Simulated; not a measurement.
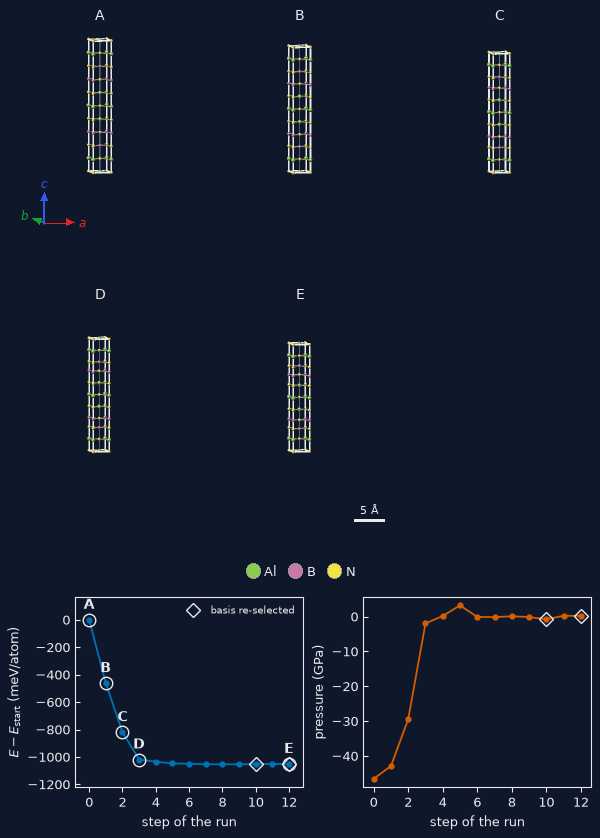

Frames of a relaxation of solid Al$_{3}$B$_{2}$N$_{5}$ (a generated structure, set up in I4/mmm) (coarse preliminary run), marked on the history of the run. A ball-and-stick model of the conventional cell (2 times the calculation's cell), seen slightly off an axis. Lengths and directions refer to the drawn axes.

Method: DFT PBE, scalar-relativistic, plane waves, PAW.

Input file:
```yaml
crystal:
  lattice:
    - [-1.59012169, 1.59012169, 11.24385827]
    - [1.59012169, -1.59012169, 11.24385827]
    - [1.59012169, 1.59012169, -11.24385827]
  atoms:
    - { symbol: Al, position: [0.9, 0.9, 0.0] }
    - { symbol: Al, position: [0.5, 0.5, 0.0] }
    - { symbol: Al, position: [0.1, 0.1, 0.0] }
    - { symbol: B, position: [0.7, 0.7, 0.0] }
    - { symbol: B, position: [0.3, 0.3, 0.0] }
    - { symbol: "N", position: [0.0, 0.0, 0.0] }
    - { symbol: "N", position: [0.6, 0.6, 0.0] }
    - { symbol: "N", position: [0.2, 0.2, 0.0] }
    - { symbol: "N", position: [0.8, 0.8, 0.0] }
    - { symbol: "N", position: [0.4, 0.4, 0.0] }
basis:
  ecutwfc: 420
kpoints:
  mp_grid: { grid: [8, 8, 8] }
hamiltonian:
  xc: pbe
scf:
  occupations: { method: gaussian, width: 0.1 }
  lower_state_search: "off"
output:
  forces: true
  stress: true
  eigenvalues: true
relax:
  adjacent_minimum: "off"
  f_tol: 0.04
  max_steps: 70
  cell: { stress_tol: 0.4 }
```

Command:
```bash
dft run input.yaml --threads 1 --pin off --max-ram 2560MiB --backend cpu --events-out ev --progress --plain --runs-dir out
```

**Describe the path.**

Over 10 accepted moves (12 points after the start) the energy falls by 1051 meV per atom. Largest force component: 0.51 eV/Å at the start, 0.016 eV/Å at the end. The pressure goes from −46.53 to 0.22 GPa. At 2 points the geometry stayed and the basis and grid were re-selected for the new cell (energy shift of 2.5 meV per atom at most each time). The largest moves relative to the cell, 0.24 Å, are those of N7 and N10. N10 goes along −c. By element the largest moves are N 0.24 Å, Al 0.22 Å, B 0.13 Å. Cell: a = b 3.180 → 2.860 Å (−10.1 %), c 22.488 → 18.283 Å (−18.7 %). Volume −34.2 %. Some distances before and after: B4–N9 2.249 → 1.486 Å, B4–N7 2.249 → 1.712 Å, Al1–N9 2.249 → 1.824 Å, Al1–N10 2.249 → 2.023 Å. The space group stays I4/mmm (No. 139). Energy changes below include the shifts from bases selected anew. From step 0 to 1: N atoms move most (0.04 Å), volume −13.8 %, energy −462 meV per atom. From step 1 to 2: N atoms move most (0.06 Å), volume −13.5 %, energy −358 meV per atom. From step 2 to 3: B and N atoms move most (0.11 Å), volume −11.8 %, energy −199 meV per atom. From step 3 to 12: N atoms move most (0.14 Å), energy −32.6 meV per atom.

```
step  E − E(0), meV/atom  largest force component, eV/Å  pressure, GPa  volume, Å³/atom                      note
   0                0.00                         0.5090         -46.53           11.372                          
   1             -461.77                         1.1066         -42.88            9.807                          
   2             -819.56                         1.6666         -29.46            8.478                          
   3            -1018.60                         0.9364          -1.96            7.480                          
   4            -1034.37                         1.2862           0.20            7.429                          
   5            -1047.05                         0.7361           3.22            7.393                          
   6            -1048.72                         1.0270          -0.07            7.497                          
   7            -1053.16                         0.1601          -0.15            7.492                          
   8            -1053.55                         0.0796           0.10            7.508                          
   9            -1053.60                         0.0175          -0.11            7.511                          
  10            -1051.13                         0.0188          -0.77            7.511  same geometry, new basis
  11            -1051.32                         0.0157           0.25            7.478                          
  12            -1051.18                         0.0158           0.22            7.478  same geometry, new basis
```

The PBE cell relaxation behind this (10 atoms in its input) needed 5.6 min of wall time on one thread of Intel Xeon at 2.5 GHz (Skylake/Cascade Lake), with a peak memory of 0.5 GiB. The host was shared, so the time is rough. The program was a development build.
